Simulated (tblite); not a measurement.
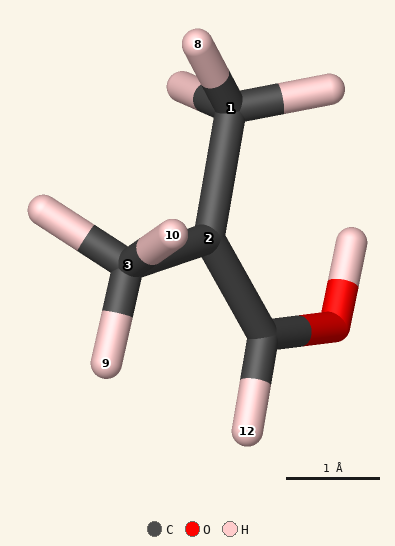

*The structure (stick view, seen at a tilt; atoms are numbered from 1 in the order of the input).*

## C$_{4}$H$_{8}$O (charge +1): frequency calculation

The run: frequency calculation of C$_{4}$H$_{8}$O, charge +1, multiplicity 2. Method and program: GFN2-xTB harmonic vibrations, gas phase (tblite 0.8.0).

**Input file**
```
{"job": {"kind": "ir", "xc": "GFN2-xTB", "basis": "xTB"}, "charge": 1, "multiplicity": 2}
C     -0.474149     1.224685     0.450454
C     -0.171226    -0.187573     0.149274
C     -1.253602    -1.102616    -0.207877
C      1.146594    -0.660213     0.194415
O      2.204153     0.023244     0.467873
H      0.029872     1.575008     1.354423
H     -0.132017     1.871129    -0.366452
H     -1.543751     1.384305     0.560275
H     -0.901602    -2.065358    -0.566659
H     -1.900201    -1.273442     0.662136
H     -1.921723    -0.643747    -0.942210
H      1.358476    -1.705593    -0.016498
H      2.068032     0.970445     0.662296
```

The first line tells a small driver script what to run in tblite; the rest is the geometry in Å.

Command:
```bash
OMP_NUM_THREADS=1 python <driver script> task.json out
```

**Log**
```
mode    cm-1     km/mol
  1      24.1      0.34
  2     133.9     17.49
  3     186.5      4.23
  4     255.1      6.91
  5     380.5      3.46
  6     382.9      2.49
  7     552.1     14.33
  8     629.3    142.50
  9     844.6      9.25
 10     859.3      7.85
 11     897.5     48.71
 12     973.1      8.61
 13     982.1     51.79
 14    1015.9      6.06
 15    1111.7    221.96
 16    1252.8    120.54
 17    1303.1    280.06
 18    1326.0     91.44
 19    1327.7     31.99
 20    1348.0     78.90
 21    1357.9     25.75
 22    1394.4     20.75
 23    1434.5     37.96
 24    1449.6     12.04
 25    1555.6    199.67
 26    2912.5     31.87
 27    2930.8     16.52
 28    2976.6     42.26
 29    2983.5      4.70
 30    3028.4     18.19
 31    3065.1      3.68
 32    3069.3      1.97
 33    3322.2     69.23
ZPE 282.717  H(298)-E 303.190  G(298)-E 202.211 kJ/mol  S 338.69 J/(mol K)
```

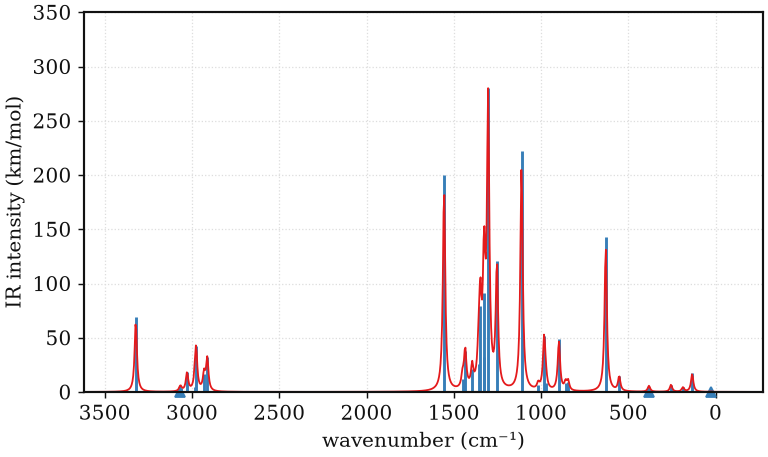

*Harmonic infrared spectrum, unscaled: sticks (degenerate modes added up, dark ones marked on the axis) with a Lorentzian envelope of 16 cm⁻¹ full width, scaled to the tallest stick.*

33 modes from 24 to 3322 cm⁻¹, none imaginary. The strongest line is at 1303 cm⁻¹ (280 km/mol).

**Key numbers**

| quantity | value |
| --- | --- |
| outcome | converged |
| total energy | −441.0346 eV |
| zero-point energy | 67.5710 kcal/mol |
| hardware | 1 CPU thread, shared host |
| peak memory | 0.32 GiB |

Cost: the GFN2-xTB harmonic vibrations run behind this (13 atoms in its input) took 0.41 s (wall time) on one thread of Arm Neoverse N1. The machine was shared with other jobs.
